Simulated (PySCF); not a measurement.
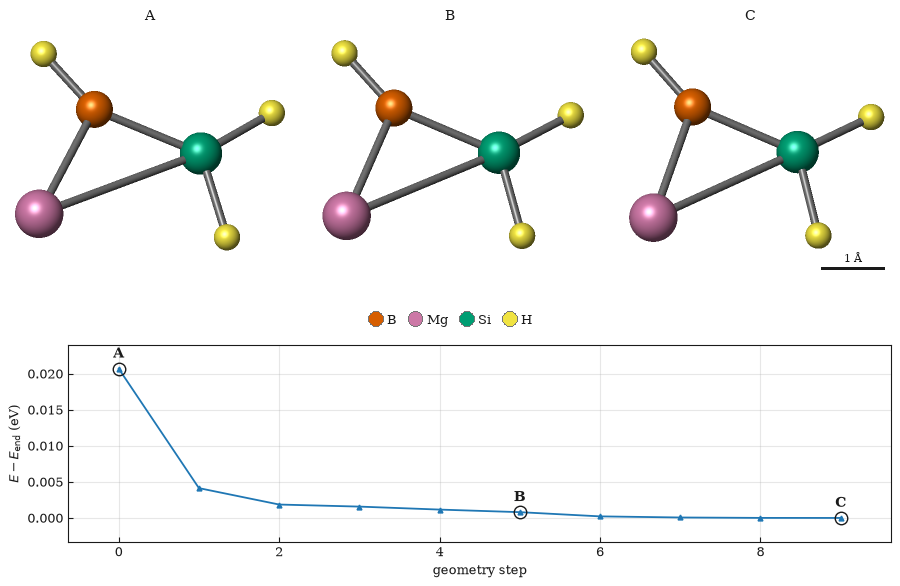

Frames of a relaxation of MgBSiH3, marked on the history of the run. The picture is a ball-and-stick view, seen at a tilt.

It is one of the separated reactants of a reaction.

All numbers below come from RKS PBE0-D4/def2-TZVP, density fitting in PySCF 2.14.0. 

Question: What happens along the run?

Answer: After 9 geometry steps the energy has fallen by 0.021 eV. The Mg atom moves most after the best rigid fit: 0.24 Å. By element the largest moves are Mg 0.24 Å, H 0.14 Å, Si 0.06 Å, B 0.05 Å. Near-neighbour distances that change, for instance: Mg–Si 3.119 → 2.894 Å, B–Mg 2.243 → 2.212 Å, B–H 1.209 → 1.186 Å, B–Si 1.854 → 1.837 Å. Bond angles that change, for instance: Mg–B–H 111.0° → 119.3°, Mg–B–Si 98.7° → 90.8°, Mg–Si–H 171.6° → 179.1°. Cost: 70 s on 2 threads of Arm Neoverse V1, with other jobs on the host. From step 0 to 5: the Mg atom moves most (0.13 Å), energy −0.020 eV. From step 5 to 9: the Mg atom moves most (0.11 Å), energy −0.001 eV.

```json
{"step": "0", "E − E(0), eV": "0.0000"}
{"step": "1", "E − E(0), eV": "-0.0166"}
{"step": "2", "E − E(0), eV": "-0.0188"}
{"step": "3", "E − E(0), eV": "-0.0191"}
{"step": "4", "E − E(0), eV": "-0.0195"}
{"step": "5", "E − E(0), eV": "-0.0199"}
{"step": "6", "E − E(0), eV": "-0.0205"}
{"step": "7", "E − E(0), eV": "-0.0206"}
{"step": "8", "E − E(0), eV": "-0.0207"}
{"step": "9", "E − E(0), eV": "-0.0207"}
```
